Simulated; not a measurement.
NbCr₂: single-point calculation

NbCr₂ (P6/mmm, 3 atoms in the cell), computed with DFT, PBE, dispersion d4, plane waves, PAW, no spin polarisation.

The structure was built on a prototype by a generator; it need not be a known phase. Figures and captions count atoms from 1; the log counts them from 0 in places.

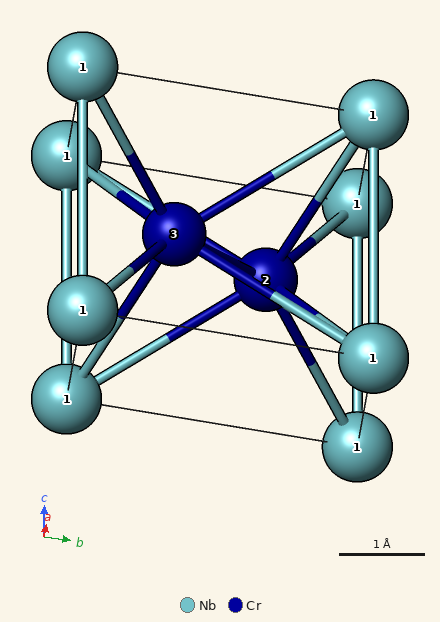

Figure 1. The structure as given in the input (ball-and-stick view of the cell of the calculation, seen at an oblique angle; atoms are numbered from 1 in the order of the input).

## Key numbers

| quantity | value |
| --- | --- |
| outcome | converged |
| space group (tolerance 0.01 Å) | P6/mmm (191) |
| electrons treated | 41 |
| free energy | −11307.2426 eV |
| Fermi energy | 17.864 eV |
| gap on the k-point mesh | none (metallic) |
| pressure | −3.99 GPa |
| largest force (length of the vector) | under 0.001 eV/Å |
| hardware | 1 thread of Intel Xeon (Sapphire Rapids), 192 GiB of memory available, shared host |
| wall time | 9.2 s |
| peak memory | 0.54 GiB |

Settings chosen away from the usual ones: basis.ecutrho_ratio set to 12; hamiltonian.dispersion set to d4. The run has no spin polarisation, so a magnetic state may lie lower.

## The input
```yaml
crystal:
  lattice:
    - [4.0862646112, 0.0, 0.0]
    - [-2.0431323056, 3.5388089599, 0.0]
    - [0.0, 0.0, 2.9774380538]
  atoms:
    - { symbol: Nb, position: [0.0, 0.0, 0.0] }
    - { symbol: Cr, position: [0.3333333333, 0.6666666667, 0.5] }
    - { symbol: Cr, position: [0.6666666667, 0.3333333333, 0.5] }
basis:
  ecutwfc: 420
  ecutrho_ratio: 12
kpoints:
  mp_grid: { grid: [12, 12, 16] }
hamiltonian:
  xc: pbe
  dispersion: d4
scf:
  occupations: { method: gaussian, width: 0.1 }
output:
  forces: true
  eigenvalues: true
  stress: true
```

Launched with:
```bash
dft run input.yaml --threads 1 --pin off --max-ram 2560MiB --backend cpu --events-out ev --progress --plain --runs-dir out
```

## Log
```
Engine: dft, x86_64-unknown-linux-gnu
Pseudopotentials: kind: paw
Pseudopotential: Nb, paw, valence charge 13, recommended cutoff 420 eV (normal), Nb.paw
Pseudopotential: Cr, paw, valence charge 14, recommended cutoff 420 eV (normal), Cr.paw
Functional definition: PBE
  parameter kappa = 0.804
  parameter beta = 0.06672455060314922
  exchange = pbe_x(kappa = kappa, mu = beta*pi^2/3)
  correlation = pbe_c(beta = beta)
Crystal: 3 atoms, lattice volume = 43.055 Å³
Basis set: ecut = 420 eV, 837 PW (Γ), exchange–correlation on 96×96×72 points (8 copies of the dense FFT grid, shifted against one another)
Bands: 25, of which v1, the nominal top of the filled ones, is band 21 counted from 1 (20 counted from 0)
Symmetry: 24 space group operations
Space group: P6/mmm (ITA 191), of the structure as read, at distance tolerance 3.5e-5 Å
k-points: 171 of 2304
Non-local potential: Nb, projectors of the file, l = 0: 3, l = 1: 2, l = 2: 2, l = 3: 1
Non-local potential: Cr, projectors of the file, l = 0: 3, l = 1: 2, l = 2: 3, l = 3: 1
PAW form: soft (Blöchl's): semilocal exchange-correlation on the pseudo side does not see the compensation charge
PAW one-centre angular grid: Nb, 590 points (default); XC on 64 Gauss nodes
PAW one-centre angular grid: Cr, 590 points (default); XC on 64 Gauss nodes
Initial density: superposition of atomic densities (neutral atoms: chi_scale 0, normalization atom), corrected by the library's trained network
Initial wavefunctions: pseudopotential atomic-orbital guess
Functional: x = pbe(κ = 0.804, μ = 0.2195149727645171), c = pbe(β = 0.06672455060314922)
SCF iter   1: F=—  HF=-11307.257494 eV  |F-HF|=—  |Δ(HF+E_count)|=         —  Δρ=1.32e-2  dr2=6.49e-2  ethr=1.77e-3  ⟨swp⟩=3.6  Hψ=14377  notcnv=0
preconditioner: auto → none  [metal: Δε(μ)=0.001 eV  Ē_g=3.073 eV  σ=0.100 eV  W_gap=0.00  n_scr=8 (ndim 8)  ℏωp=23.3 eV  f_vac=0.000  D(μ)=5.74/eV (n_scr^D=82)  sad-step TF]
SCF iter   2: F=—  HF=-11307.246276 eV  |F-HF|=—  |Δ(HF+E_count)|=   1.12e-2  Δρ=5.24e-3  dr2=1.16e-2  ethr=1.58e-4  ⟨swp⟩=2.5  Hψ=7325  notcnv=0  defer=13
SCF iter   3: F=—  HF=-11307.242623 eV  |F-HF|=—  |Δ(HF+E_count)|=   3.65e-3  Δρ=8.92e-4  dr2=1.83e-4  ethr=2.82e-5  ⟨swp⟩=2.0  Hψ=5977  notcnv=0  defer=13
SCF iter   4: F=—  HF=-11307.242589 eV  |F-HF|=—  |Δ(HF+E_count)|=   3.34e-5  Δρ=2.51e-4  dr2=3.32e-5  ethr=4.47e-7  ⟨swp⟩=2.2  Hψ=6653  notcnv=0  defer=13
SCF iter   5: F=—  HF=-11307.242593 eV  |F-HF|=—  |Δ(HF+E_count)|=   3.29e-6  Δρ=1.03e-4  dr2=4.24e-6  ethr=8.11e-8  ⟨swp⟩=2.0  Hψ=5732  notcnv=0  defer=13
SCF iter   6: F=—  HF=-11307.242593 eV  |F-HF|=—  |Δ(HF+E_count)|=   8.81e-8  Δρ=3.91e-5  dr2=5.80e-7  ethr=1.03e-8  ⟨swp⟩=2.0  Hψ=5582  notcnv=0  defer=13
SCF iter   7: F=-11307.242593 eV  HF=-11307.242593 eV  |F-HF|=7.12e-9  |Δ(HF+E_count)|=   1.62e-7  Δρ=4.91e-6  dr2=9.75e-9  ethr=2.44e-10  ⟨swp⟩=5.2  Hψ=15963  notcnv=0
SCF 1 converged in 7 iterations: F = -11307.242593 eV  dr2 = 9.75e-9
  greatest PAW one-centre occupation: 1.000 electrons in one spin orbital (limit 2), on the Cr atom at site 2 (counted from 0), in its partial waves of l = 0
SCF converged after 7 iterations
Free energy (F): -11307.242593 eV
Harris-Foulkes:  -11307.242593 eV  (|F-HF|=7.12e-9)
Internal energy: -11307.213479 eV  (E = F + TS)
E sigma→0 (E₀):  -11307.228036 eV
Entropy (-TS):   -0.029114 eV (-9.705 meV/atom)
Fermi energy:    17.863642 eV
--- Per-component energies (eV) ---
  E_band       = -392.158928
  E_kinetic    = 1083.308256
  E_local      = -3389.145816  (includes V_loc(G=0)·N_el)
  E_nonlocal   = 280.484415
  E_hartree    = 1396.787963
  E_xc         = -454.841284
  E_vxc        = -569.229739  (∫ρ·V_xc dr)
  E_paw        = -5465.877246  (= ΣΔE_a)
  E_vpaw       = -591.146364  (= ΣTr[D̂ρ^β])
  E_aug_tail   = -0.000021  (compensation charges beyond the density's cutoff)
  E_ewald      = -4756.801535
  E_disp       = -1.128211  (pairwise vdW)
  E_smearing   = -0.029114  (= −TS)
  E_closure    = 0.000000  (closes the sum)
  Σ components = -11307.242593   (vs F -11307.242593, Δ=0.00e0)
--- Forces (eV/Å), atoms counted from 1 ---
  atom   1  Nb     0.00000000     0.00000000     0.00000000
  atom   2  Cr     0.00000000    -0.00000000     0.00000000
  atom   3  Cr    -0.00000000     0.00000000     0.00000000
  max |Σ_I F_I| component: 5.55e-17 eV/Å
--- Stress (GPa, compression-positive) ---
       -3.997055       0.000000       0.000000
        0.000000      -3.997055       0.000000
        0.000000       0.000000      -3.969682
  P = ⅓ Tr σ = -3.9879 GPa (-39.879 kbar)
--- Band table (eV; the first three rows and the last of 171) ---
  k-point 0: bands = ["-53.4936", "-53.2766", "-36.7273", "-25.0267", "-25.0267", "-24.8875", "-24.7310", "-24.4231", "-24.4231", "-12.8145", "-12.8145", "-12.5129", "10.8570", "14.0833", "16.2134", "16.2134", "16.8693", "16.8693", "17.4659", "17.5732", "17.5732", "18.0862", "18.0862", "18.3933", "18.3933"]
  k-point 1: bands = ["-53.4932", "-53.2763", "-36.7249", "-25.0262", "-25.0262", "-24.8916", "-24.7345", "-24.4226", "-24.4226", "-12.8120", "-12.8120", "-12.5397", "10.9435", "14.1538", "16.0864", "16.0864", "16.7140", "16.7140", "17.5401", "17.5872", "17.5872", "18.1664", "18.1664", "18.5477", "18.5477"]
  k-point 2: bands = ["-53.4922", "-53.2754", "-36.7179", "-25.0247", "-25.0247", "-24.9033", "-24.7445", "-24.4214", "-24.4214", "-12.8049", "-12.8049", "-12.6153", "11.1970", "14.3496", "15.7932", "15.7932", "16.3552", "16.3552", "17.6113", "17.6113", "17.7578", "18.3139", "18.3139", "18.8278", "18.9396"]
  k-point 170: bands = ["-53.3766", "-53.3766", "-36.6586", "-25.1023", "-24.9138", "-24.9138", "-24.7143", "-24.7143", "-24.3252", "-13.1616", "-12.7663", "-12.7663", "14.5553", "14.8911", "14.8911", "15.6190", "16.1931", "16.1931", "17.2009", "17.2009", "17.9326", "17.9326", "19.1354", "19.9092", "19.9092"]
```
